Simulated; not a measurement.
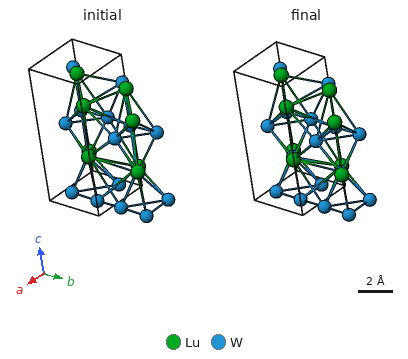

The structure of crystalline LuW₂ (a generated structure, set up in P1) (coarse preliminary run) before (left) and after (right) a relaxation, at one scale.

Style: ball-and-stick. Shown: the cell of the calculation, reduced to other axes, repeated 1 × 2 × 1 with one cell outlined, from a free direction. Lengths and directions refer to the drawn axes.

All numbers below come from an electronic-structure code, DFT PBE, scalar-relativistic, plane waves, PAW.

Input
```yaml
crystal:
  lattice:
    - [0.0175546486, -3.9546564485, -3.9665533722]
    - [-3.8832724234, -0.0191567308, -3.9298419927]
    - [4.0455496847, 4.0067995714, -8.0028045159]
  atoms:
    - { symbol: Lu, position: [0.2624061082, 0.2278201074, 0.2395503988] }
    - { symbol: Lu, position: [0.7659351245, 0.7586514983, 0.7484403375] }
    - { symbol: Lu, position: [0.848619521, 0.8834531629, 0.402406624] }
    - { symbol: Lu, position: [0.379707984, 0.3698550258, 0.8700695927] }
    - { symbol: W, position: [0.8315325741, 0.7946014683, 0.0624936158] }
    - { symbol: W, position: [0.3601329948, 0.3026954165, 0.5754383739] }
    - { symbol: W, position: [0.3030166986, 0.839109025, 0.0538163307] }
    - { symbol: W, position: [0.8162424886, 0.304652077, 0.5708433604] }
    - { symbol: W, position: [0.5376229644, 0.5839956891, 0.2959517022] }
    - { symbol: W, position: [0.0332001526, 0.0513970794, 0.8131966661] }
    - { symbol: W, position: [0.835808315, 0.2879203884, 0.0547021876] }
    - { symbol: W, position: [0.2757750742, 0.8458490618, 0.5630908104] }
basis:
  ecutwfc: 420
kpoints:
  mp_grid: { grid: [6, 6, 6] }
hamiltonian:
  xc: pbe
scf:
  occupations: { method: gaussian, width: 0.2 }
  lower_state_search: "off"
output:
  forces: true
  stress: true
  eigenvalues: true
relax:
  adjacent_minimum: "off"
  f_tol: 0.025
  max_steps: 60
  cell: { stress_tol: 0.25 }
```

Command:
```bash
dft run input.yaml --threads 4 --pin off --max-ram 8192MiB --backend cpu --events-out ev --progress --plain --runs-dir out
```

### Describe what moved and what it gained.

The run was cut off at its time limit before the relaxation converged, so the last structure is only a point on the way. W6 moves most relative to the cell: 0.19 Å roughly along [3 −3 −1]. By element the largest moves are W 0.19 Å, Lu 0.15 Å. The volume changes by −5.0 %, with a 5.525 → 5.446 Å (−1.4 %), b 5.541 → 5.459 Å (−1.5 %), c 9.781 → 9.590 Å (−1.9 %), β 74.0° → 73.9°, γ 60.8° → 60.6°. Among the contacts that change: Lu1–W6 3.663 → 3.390 Å, Lu3–W7 3.613 → 3.367 Å, Lu1–Lu3 3.712 → 3.476 Å, W7–W11 3.003 → 2.767 Å. The space group stays P1 (No. 1). Over 1 geometry step the energy falls by 2.027 eV per cell of the calculation. Largest force component: 2.2 eV/Å at the start, 1.1 eV/Å at the end. Pressure: −4.82 GPa at the start and −0.55 GPa at the end.

The PBE cell relaxation behind this (12 atoms in its input) was stopped at its time limit after 9.7 min of wall time on 4 threads of Arm Neoverse V1, with a peak memory of 2.6 GiB. The host was shared, and the program was a development build.
